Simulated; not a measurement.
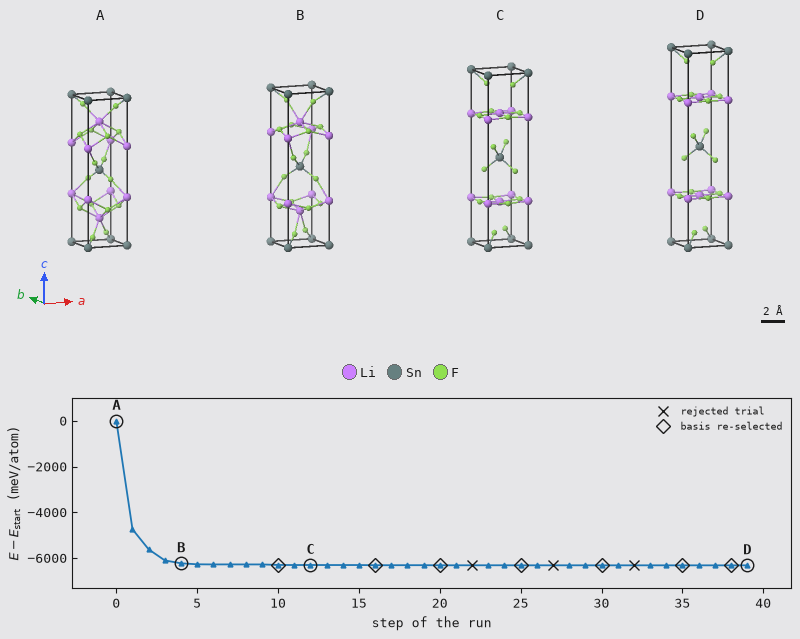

Frames of a relaxation of a crystal of Li$_{2}$SnF$_{6}$ (built on the Nd2SO6-121 type type), marked on the history of the run. The picture is a ball-and-stick view of the conventional cell (2 times the calculation's cell), seen slightly off an axis. Lengths and directions refer to the drawn axes.

The calculation used an electronic-structure code, DFT, PBEsol, plane waves, PAW.

Input
```yaml
crystal:
  lattice:
    - [-1.88634873, 1.88634873, 6.6553653]
    - [1.88634873, -1.88634873, 6.6553653]
    - [1.88634873, 1.88634873, -6.6553653]
  atoms:
    - { symbol: Li, position: [0.32711522, 0.32711522, 0.0] }
    - { symbol: Li, position: [0.67288478, 0.67288478, 0.0] }
    - { symbol: Sn, position: [0.0, 0.0, 0.0] }
    - { symbol: F, position: [0.73917205, 0.14265165, 0.0] }
    - { symbol: F, position: [0.14265165, 0.73917205, 0.0] }
    - { symbol: F, position: [0.85734835, 0.85734835, 0.5965204] }
    - { symbol: F, position: [0.26082795, 0.26082795, 0.4034796] }
    - { symbol: F, position: [0.25, 0.75, 0.5] }
    - { symbol: F, position: [0.75, 0.25, 0.5] }
kpoints:
  mp_grid: { grid: [8, 8, 8] }
hamiltonian:
  xc: pbesol
scf:
  occupations: { method: fermi_dirac, width: 0.03 }
relax:
  f_tol: 0.01
  cell: {}
  max_steps: 120
output:
  write_density: true
  write_potential: true
  elf: true
  volumetric_format: npy
```

Command:
```bash
dft run input.yaml --threads 4 --pin off --max-ram 4608MiB --backend cpu --events-out ev --progress --plain --runs-dir out
```

Question: What happens along the run?

Answer: The run was cut off at its time limit before the relaxation converged, so the last structure is only a point on the way. The largest moves relative to the cell, 1.30 Å, are those of Li1 and Li2. Li1 goes along −c. By element the largest moves are Li 1.30 Å, F 0.41 Å. Sn stays in place. Cell: a = b 3.773 → 3.893 Å (+3.2 %), c 13.311 → 17.544 Å (+31.8 %). Volume +40.3 %. Near-neighbour distances that change, for instance: Li1–F4 2.197 → 3.421 Å, Sn3–F4 1.333 → 1.892 Å, Li1–F8 2.148 → 1.947 Å. Bonds break, among them: Li1–F4 (2.20 → 3.42 Å), Li1–F5 (2.20 → 3.42 Å), Li2–F6 (2.20 → 3.42 Å), Li2–F7 (2.20 → 3.42 Å). Among the angles between lasting bonds that change: F8–Li2–F8 122.9° → 177.2°, Li1–F9–Li1 122.9° → 177.2°, Li1–F9–Li2 103.2° → 90.0°. The space group stays I-42m (No. 121). The energy falls by 6317 meV per atom in 29 accepted moves (39 points after the start). Largest force component: 48 eV/Å at the start, 0.0031 eV/Å at the end. Pressure: 247.26 GPa at the start and 0.01 GPa at the end. The line search rejected the trial steps at points 22, 27, 32 of the run. The SCF was repeated 7 times at an unchanged geometry on a basis and grid sized afresh for the cell, which shifted the energy by 22.8 meV per atom at most. The run took 5.7 min on 4 threads of Arm Neoverse V1 (shared host), peak memory 0.6 GiB. From step 0 to 4: Li atoms move most (0.54 Å), volume +15.4 %, energy −6228 meV per atom. From step 4 to 12: Li atoms move most (0.49 Å), volume +7.5 %, energy −74.0 meV per atom. From step 12 to 39: F atoms move most (0.16 Å), volume +13.1 %, energy −15.1 meV per atom.

```
step  E − E(0), meV/atom  largest force component, eV/Å  pressure, GPa  volume, Å³/atom                      note
   0                0.00                        48.2778         247.26           10.525                          
   1            -4741.74                        14.1993          81.37           11.065                          
   2            -5618.43                         7.2959          36.33           12.061                          
   3            -6102.40                         2.4651          10.05           12.429                          
   4            -6228.29                         0.9587           3.76           12.148                          
   5            -6271.43                         0.2583           0.32           12.074                          
   6            -6277.65                         0.0924           0.12           11.998                          
   7            -6276.09                         0.0650          -0.92           12.220                          
   8            -6277.47                         0.0113          -0.05           12.118                          
   9            -6277.42                         0.0097           0.04           12.124                          
  10            -6300.24                         0.0037           1.92           12.124  same geometry, new basis
  12            -6302.28                         0.0973          -0.61           13.061                          
  13            -6304.31                         0.0176           0.07           12.869                          
  15            -6304.14                         0.0029          -0.01           12.907                          
  16            -6311.21                         0.0073           0.71           12.907  same geometry, new basis
  18            -6310.41                         0.0111           0.07           13.562                          
  19            -6310.46                         0.0010           0.00           13.556                          
  21            -6314.95                         0.0080           0.07           13.802                          
  22            -6313.14                         0.2067           0.83           13.990                  rejected
  24            -6314.20                         0.0007           0.00           13.971                          
  25            -6316.75                         0.0003           0.10           13.971  same geometry, new basis
  27            -6315.56                         0.0747          -0.38           14.279                  rejected
  28            -6315.96                         0.0007           0.02           14.225                          
  30            -6317.36                         0.0006           0.06           14.264  same geometry, new basis
  31            -6316.76                         0.0026           0.02           14.437                          
  33            -6316.65                         0.0020           0.01           14.463                          
  34            -6316.55                         0.0006           0.00           14.484                          
  36            -6317.28                         0.0010           0.02           14.594                          
  37            -6317.04                         0.0094           0.00           14.650                          
  39            -6317.35                         0.0031           0.01           14.769
```
